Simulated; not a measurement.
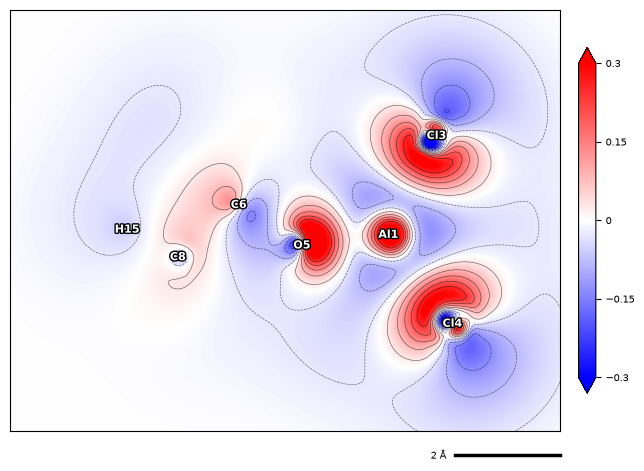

Figure. C₄H₉AlCl₂O. One frontier orbital on the plane of atoms Cl3, Al1 and O5 (values in Å⁻³ᐟ²; the overall sign is arbitrary).

The product side of a reaction path; geometry: PBE0-D4/def2-TZVP.

Theory: RKS PBE0-D4/def2-TZVPP.

```xyz
17

Al   -2.2485    1.0830   -0.6086
C    -0.0332   -1.5220   -0.1645
Cl   -2.4256    0.5698   -2.6205
Cl   -3.7613    2.1998    0.2661
O    -0.9498    0.6376    0.3264
C     0.2707   -0.0830    0.2262
C     1.1556    0.5816   -0.8182
C     0.9249   -0.0269    1.5972
H    -0.7007   -1.9794    0.5694
H     0.8829   -2.1151   -0.2099
H    -0.5113   -1.5621   -1.1468
H     0.6812    0.5491   -1.8025
H     1.3370    1.6250   -0.5504
H     2.1204    0.0746   -0.8907
H     1.8756   -0.5647    1.5965
H     0.2707   -0.4772    2.3463
H     1.1115    1.0098    1.8842
```

### Which orbital is it: HOMO or LUMO?

The LUMO, at −0.74 eV. It lies mainly on Al1 (about 55 %), Cl4 (about 15 %), Cl3 (about 15 %) and O5 (about 5 %).

The PBE0-D4/def2-TZVPP run behind this (17 atoms in its input) needed 3.2 s (wall time) on one NVIDIA H100 GPU, with 4 threads of AMD EPYC 7R13. The host and GPU were shared with other jobs. The program was a development build.
